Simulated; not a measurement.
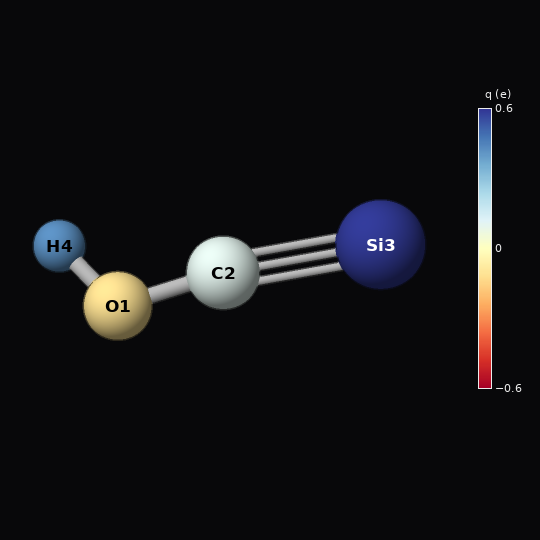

Atoms are coloured by their Mulliken charges. State: charge +1, singlet. The geometry was computed by an optimisation with PBE0-D4/def2-TZVP. No frequency run is at hand to confirm it as a minimum. Method: RKS PBE0-D4/def2-TZVP.

List the Mulliken charges.

```json
{"atom": "O1", "value (e)": "−0.11"}
{"atom": "C2", "value (e)": "0.10"}
{"atom": "Si3", "value (e)": "0.59"}
{"atom": "H4", "value (e)": "0.42"}
```

Mulliken values depend strongly on the basis set and can even reverse the polarity of a bond.

The PBE0-D4/def2-TZVP relaxation behind this (4 atoms in its input) took 9 s of wall time on 2 threads of Arm Neoverse V2. The host was shared, and the program was a development build.
